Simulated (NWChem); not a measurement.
**Energy and gradient calculation, with input and output: C2H7AlO**

- system: C2H7AlO
- method: SVWN5/6-31G*, RKS (NWChem 7.3.0)

The geometry comes from this level: PBE0-D4/def2-TZVP.

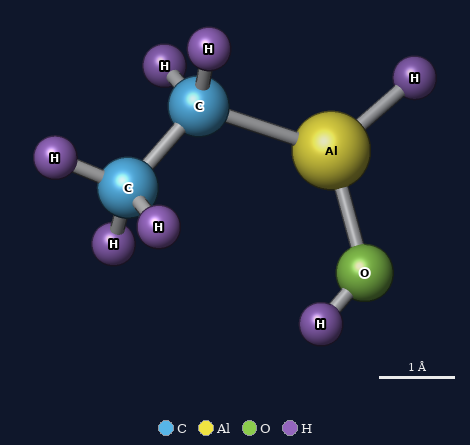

The input geometry (ball-and-stick view, seen at a tilt). Sticks mark near contacts.

Key numbers:

| quantity | value |
| --- | --- |
| outcome | converged |
| total energy | −395.718055 hartree |
| largest force | 0.920 eV/Å |
| hardware | 1 thread of AMD EPYC (Zen 3), 32 GiB of memory available, shared host |
| wall time | 30 s |
| peak memory | 0.15 GiB |

Input:
```
start job
title "C2H7AlO"
memory total 2200 mb

geometry units angstrom noautosym nocenter noautoz
 load job.xyz
end

basis spherical bse
 * library 6-31G*
end

dft
 xc slater vwn_5
 grid xfine
 convergence energy 1e-08
 maxiter 100
 mulliken
 print low
end

task dft gradient
```

File job.xyz:
```
11
C2H7AlO
C     -1.111600     0.829400     0.106400
C      0.175900     0.388000     0.802000
Al     1.254500    -0.947900    -0.137800
O      0.762600    -1.576800    -1.639300
H     -1.791000    -0.011900    -0.058700
H     -1.662600     1.575000     0.687600
H     -0.910600     1.273300    -0.872900
H     -0.049300    -0.010000     1.800700
H      0.818800     1.256800     0.997900
H      2.622300    -1.522700     0.412400
H     -0.043800    -1.310100    -2.077800
```

Launched with:
```bash
nwchem job.nw > job.out
```

The program's output:
```
Northwest Computational Chemistry Package (NWChem) 7.3.0
             --------------------------------------------------------

           Job information
           ---------------

    nwchem branch   = 7.3.0
    use scalapack   = T
    input           = job.nw
    prefix          = job.
    data base       = ./job.db
    status          = startup
    nproc           =        1

           Memory information
           ------------------

    heap     =     72089600 doubles =      550.0 Mbytes
    stack    =     72089597 doubles =      550.0 Mbytes
    global   =    144179200 doubles =     1100.0 Mbytes (distinct from heap & stack)
    total    =    288358397 doubles =     2200.0 Mbytes
    verify   = yes
    hardfail = no

           Directory information
           ---------------------

  0 permanent = .
  0 scratch   = .

                                NWChem Input Module
                                -------------------

                                      C2H7AlO
                                      -------

 Scaling coordinates for geometry "geometry" by  1.889725989
 (inverse scale =  0.529177249)

                             Geometry "geometry" -> ""
                             -------------------------

 Output coordinates in angstroms (scale by  1.889725989 to convert to a.u.)

  No.       Tag          Charge          X              Y              Z
 ---- ---------------- ---------- -------------- -------------- --------------
    1 C                    6.0000    -1.11160000     0.82940000     0.10640000
    2 C                    6.0000     0.17590000     0.38800000     0.80200000
    3 Al                  13.0000     1.25450000    -0.94790000    -0.13780000
    4 O                    8.0000     0.76260000    -1.57680000    -1.63930000
    5 H                    1.0000    -1.79100000    -0.01190000    -0.05870000
    6 H                    1.0000    -1.66260000     1.57500000     0.68760000
    7 H                    1.0000    -0.91060000     1.27330000    -0.87290000
    8 H                    1.0000    -0.04930000    -0.01000000     1.80070000
    9 H                    1.0000     0.81880000     1.25680000     0.99790000
   10 H                    1.0000     2.62230000    -1.52270000     0.41240000
   11 H                    1.0000    -0.04380000    -1.31010000    -2.07780000

      Atomic Mass
      -----------

      C                 12.000000
      Al                26.981540
      O                 15.994910
      H                  1.007825

 Effective nuclear repulsion energy (a.u.)     154.6978173393

            Nuclear Dipole moment (a.u.)
            ----------------------------
        X                 Y               Z
 ---------------- ---------------- ----------------
    29.8177974012   -30.9580580627   -16.1877707634

            XYZ format geometry
            -------------------
    11
 geometry
 C                    -1.11160000     0.82940000     0.10640000
 C                     0.17590000     0.38800000     0.80200000
 Al                    1.25450000    -0.94790000    -0.13780000
 O                     0.76260000    -1.57680000    -1.63930000
 H                    -1.79100000    -0.01190000    -0.05870000
 H                    -1.66260000     1.57500000     0.68760000
 H                    -0.91060000     1.27330000    -0.87290000
 H                    -0.04930000    -0.01000000     1.80070000
 H                     0.81880000     1.25680000     0.99790000
 H                     2.62230000    -1.52270000     0.41240000
 H                    -0.04380000    -1.31010000    -2.07780000

 ==============================================================================
                                internuclear distances
 ------------------------------------------------------------------------------
       center one      |      center two      | atomic units |  angstroms
 ------------------------------------------------------------------------------
    2 C                |   1 C                |     2.88847  |     1.52851
    3 Al               |   2 C                |     3.69886  |     1.95735
    4 O                |   3 Al               |     3.21364  |     1.70058
    5 H                |   1 C                |     2.06718  |     1.09390
    6 H                |   1 C                |     2.06777  |     1.09422
    7 H                |   1 C                |     2.06705  |     1.09384
    8 H                |   2 C                |     2.07571  |     1.09842
    9 H                |   2 C                |     2.07570  |     1.09841
   10 H                |   3 Al               |     2.99030  |     1.58240
   11 H                |   4 O                |     1.80634  |     0.95587
 ------------------------------------------------------------------------------
                         number of included internuclear distances:         10
 ==============================================================================

 ==============================================================================
                                 internuclear angles
 ------------------------------------------------------------------------------
        center 1       |       center 2       |       center 3       |  degrees
 ------------------------------------------------------------------------------
    2 C                |   1 C                |   5 H                |   111.70
    2 C                |   1 C                |   6 H                |   112.28
    2 C                |   1 C                |   7 H                |   111.71
    5 H                |   1 C                |   6 H                |   106.95
    5 H                |   1 C                |   7 H                |   106.92
    6 H                |   1 C                |   7 H                |   106.95
    1 C                |   2 C                |   3 Al               |   116.28
    1 C                |   2 C                |   8 H                |   110.23
    1 C                |   2 C                |   9 H                |   110.23
    3 Al               |   2 C                |   8 H                |   107.59
    3 Al               |   2 C                |   9 H                |   107.63
    8 H                |   2 C                |   9 H                |   104.15
    2 C                |   3 Al               |   4 O                |   121.13
    2 C                |   3 Al               |  10 H                |   123.87
    4 O                |   3 Al               |  10 H                |   115.00
    3 Al               |   4 O                |  11 H                |   123.08
 ------------------------------------------------------------------------------
                            number of included internuclear angles:         16
 ==============================================================================

 Summary of "ao basis" -> "" (spherical)
 ------------------------------------------------------------------------------
       Tag                 Description            Shells   Functions and Types
 ---------------- ------------------------------  ------  ---------------------
 *                           6-31G*                   on all atoms

                                 NWChem DFT Module
                                 -----------------

                                      C2H7AlO

                      Basis "ao basis" -> "ao basis" (spherical)
                      -----
  [basis functions not shown]

 Summary of "ao basis" -> "ao basis" (spherical)
 ------------------------------------------------------------------------------
       Tag                 Description            Shells   Functions and Types
 ---------------- ------------------------------  ------  ---------------------
 C                           6-31G*                  6       14   3s2p1d
 Al                          6-31G*                  8       18   4s3p1d
 O                           6-31G*                  6       14   3s2p1d
 H                           6-31G*                  2        2   2s

  Caching 1-el integrals
   Time after variat. SCF:      0.4

     ---------------------------------------------
      Total Density - Mulliken Population Analysis
     ---------------------------------------------

    Atom       Charge   Shell Charges
 -----------   ------   -------------------------------------------------------
    1 C    6     6.67   2.00  0.71  2.03  0.68  1.22  0.04
    2 C    6     6.82   2.00  0.72  2.06  0.68  1.33  0.03
    3 Al  13    11.97   2.00  2.00  5.97  0.77  0.72  0.23  0.14  0.14
    4 O    8     9.16   2.00  0.94  3.21  0.91  2.09  0.01
    5 H    1     0.77   0.47  0.30
    6 H    1     0.77   0.47  0.30
    7 H    1     0.77   0.47  0.30
    8 H    1     0.75   0.46  0.29
    9 H    1     0.75   0.46  0.29
   10 H    1     1.12   0.46  0.66
   11 H    1     0.44   0.36  0.09
   Time prior to 1st pass:      0.4

           Memory utilization after 1st SCF pass:
           Heap Space remaining (MW):       31.32            31317280
          Stack Space remaining (MW):       72.09            72088916

   convergence    iter        energy       DeltaE   RMS-Dens  Diis-err    time
 ---------------- ----- ----------------- --------- --------- ---------  ------
 d= 0,ls=0.0,diis     1   -395.6308815576 -5.50D+02  2.30D-02  9.49D-01     3.1
 d= 0,ls=0.0,diis     2   -395.1518612970  4.79D-01  1.83D-02  5.08D+00     4.7
 d= 0,ls=0.0,diis     3   -395.7044029159 -5.53D-01  3.69D-03  1.18D-01     6.4
 d= 0,ls=0.0,diis     4   -395.7141974827 -9.79D-03  1.83D-03  2.90D-02     8.1
 d= 0,ls=0.0,diis     5   -395.7177961584 -3.60D-03  4.50D-04  1.93D-03    10.0
  Resetting Diis
 d= 0,ls=0.0,diis     6   -395.7180488772 -2.53D-04  7.91D-05  5.20D-05    12.0
 d= 0,ls=0.0,diis     7   -395.7180546030 -5.73D-06  5.98D-05  6.09D-06    13.9
 d= 0,ls=0.0,diis     8   -395.7180525076  2.10D-06  3.69D-05  2.60D-05    15.9
 d= 0,ls=0.0,diis     9   -395.7180553450 -2.84D-06  6.62D-06  5.55D-07    17.8
 d= 0,ls=0.0,diis    10   -395.7180554055 -6.05D-08  1.49D-06  2.38D-08    19.8
 d= 0,ls=0.0,diis    11   -395.7180554086 -3.11D-09  2.59D-07  5.53D-10    21.8

         Total DFT energy =     -395.718055408611
      One electron energy =     -855.480220395825
           Coulomb energy =      343.418160854052
    Exchange-Corr. energy =      -38.353813206138
 Nuclear repulsion energy =      154.697817339299

 Numeric. integr. density =       40.000000250036

     Total iterative time =     21.4s

     ---------------------------------------------
      Total Density - Mulliken Population Analysis
     ---------------------------------------------

    Atom       Charge   Shell Charges
 -----------   ------   -------------------------------------------------------
    1 C    6     6.54   2.00  0.65  2.14  0.65  1.07  0.03
    2 C    6     6.53   2.00  0.65  2.11  0.63  1.13  0.02
    3 Al  13    12.51   2.00  2.00  5.95  0.81  1.13  0.18  0.22  0.20
    4 O    8     8.69   2.00  0.88  2.93  0.95  1.92  0.01
    5 H    1     0.82   0.50  0.33
    6 H    1     0.82   0.50  0.32
    7 H    1     0.82   0.50  0.32
    8 H    1     0.82   0.49  0.32
    9 H    1     0.82   0.49  0.32
   10 H    1     1.06   0.46  0.60
   11 H    1     0.58   0.46  0.11

     -------------------------------------------
      Total Density - Lowdin Population Analysis
     -------------------------------------------

    Atom       Charge   Shell Charges
 -----------   ------   -------------------------------------------------------
    1 C    6     6.41   1.99  0.54  1.93  0.43  1.45  0.06
    2 C    6     6.48   1.99  0.54  1.92  0.44  1.54  0.05
    3 Al  13    12.70   2.00  1.97  5.88  0.60  1.14  0.32  0.45  0.34
    4 O    8     8.45   1.99  0.84  2.78  0.70  2.12  0.02
    5 H    1     0.86   0.48  0.38
    6 H    1     0.86   0.48  0.38
    7 H    1     0.86   0.48  0.38
    8 H    1     0.84   0.47  0.36
    9 H    1     0.84   0.47  0.36
   10 H    1     1.04   0.45  0.59
   11 H    1     0.67   0.43  0.23

                         DFT ENERGY GRADIENTS

    atom               coordinates                        gradient
                 x          y          z           x          y          z
   1 C      -2.100619   1.567339   0.201067   -0.010163   0.004282  -0.004333
   2 C       0.332403   0.733214   1.515560    0.005223   0.001728   0.008389
   3 Al      2.370661  -1.791271  -0.260404    0.004112  -0.005822  -0.004591
   4 O       1.441105  -2.979720  -3.097828   -0.014775   0.008601  -0.002265
   5 H      -3.384499  -0.022488  -0.110927    0.005208   0.006177   0.001185
   6 H      -3.141858   2.976318   1.299376    0.004246  -0.005683  -0.004384
   7 H      -1.720784   2.406188  -1.649542   -0.001392  -0.003452   0.007301
   8 H      -0.093163  -0.018897   3.402830    0.001298   0.003200  -0.006742
   9 H       1.547308   2.375008   1.885758   -0.004844  -0.005695  -0.001059
  10 H       4.955428  -2.877486   0.779323   -0.004221   0.002426  -0.000734
  11 H      -0.082770  -2.475730  -3.926473    0.015307  -0.005762   0.007233

 Task  times  cpu:       29.2s     wall:       29.2s
 Total times  cpu:       29.2s     wall:       29.2s
```

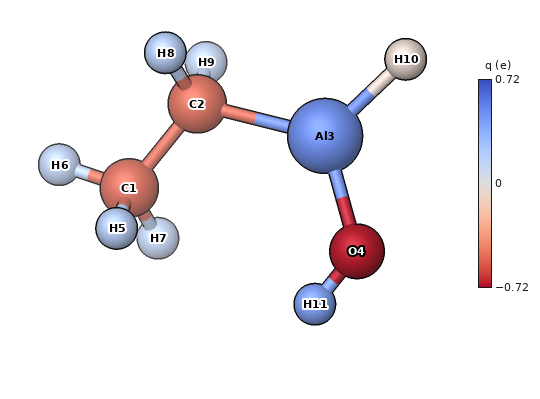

Mulliken charges, as the colour of each atom (ball-and-stick view, seen at a tilt; atoms are numbered from 1 in the order of the input). By element: C −0.54 to −0.53, Al +0.49, O −0.69 and H −0.06 to +0.42 e.
